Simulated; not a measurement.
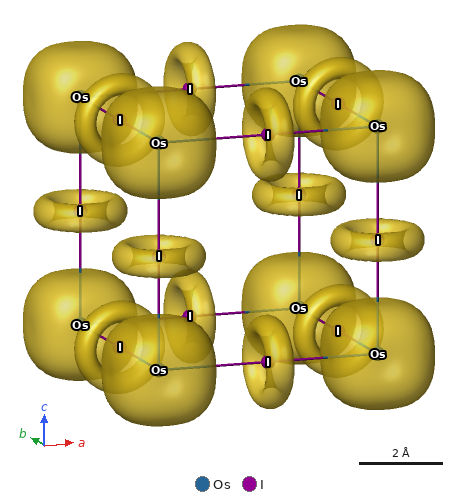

OsI3. Isosurfaces of the spin density at +0.03 (yellow) and −0.03 e/Å³ (cyan), seen slightly off an axis. Sticks mark near contacts.

Space group Pm-3m; started from the ReO3 prototype, which need not be the ambient phase; changed on purpose from its base cell (volume × 1.040); Hubbard U of 2 eV on Os d only; spin-polarised.

Level of theory: DFT PBE+U, scalar-relativistic, plane waves, PAW.

In a PAW calculation such maps are meaningful between the atoms, not at the nuclei.

```
CELL_PARAMETERS angstrom
5.60990 0.00000 0.00000
0.00000 5.60990 0.00000
0.00000 0.00000 5.60990
ATOMIC_POSITIONS crystal
Os 0.00000 0.00000 0.00000
I 0.50000 0.00000 0.00000
I 0.00000 0.00000 0.50000
I 0.00000 0.50000 0.00000
```

Question: Where is the spin, and how is it ordered?

Answer: The largest spin moments sit on Os: +2.1 μB in one cell of 4 atoms, with smaller moments on other sites: I (up to +0.13 μB): parallel main moments, as the calculation's own cell holds one site of this kind. The cell of the calculation (4 atoms) carries 3.1 μB of net spin moment. Only one sign reaches the isovalue.

Run time: the PBE+U single point behind this (4 atoms in its input) took 24 s of wall time on 2 threads of Arm Neoverse V2, with a peak memory of 0.62 GiB. Command: `dft run input.yaml --threads 2 --pin off --max-ram 2662MiB --backend cpu --events-out ev --progress --plain --runs-dir out`. The host was shared with other jobs. The program was a development build.
